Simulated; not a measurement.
# Bands of 1T-MgBr₂ 4 layers along high-symmetry lines

1T-MgBr₂ 4 layers, with a = 3.821 Å in the plane. The bands below were computed with PBE (a plane-wave cutoff of 420 eV and 12 × 12 × 1 k-points). Zero is the top of the valence band.

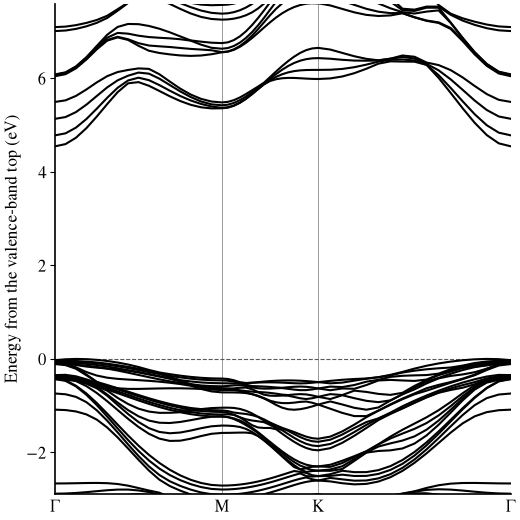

Along this path the valence-band top lies between Γ and K (about 12 % of the way from Γ) and the conduction-band bottom at Γ. The gap between them is 4.55 eV and indirect; the smallest vertical gap is 4.57 eV, at Γ. PBE as a rule gives too small a gap, so the measured one is probably larger. Spin–orbit coupling isn't included.

| point | highest filled (eV) | lowest empty (eV) | difference (eV) |
| --- | --- | --- | --- |
| Γ | −0.03 | 4.55 | 4.57 |
| M | −0.42 | 5.36 | 5.78 |
| K | −0.50 | 5.99 | 6.48 |

Cost of the run (SCF, bands and DOS, PBE-D3(BJ), MgBr2, 12 atoms, k-mesh 12×12×1, cutoff 420 eV): 44 s of wall time on 4 threads of Arm Neoverse V1, shared host.
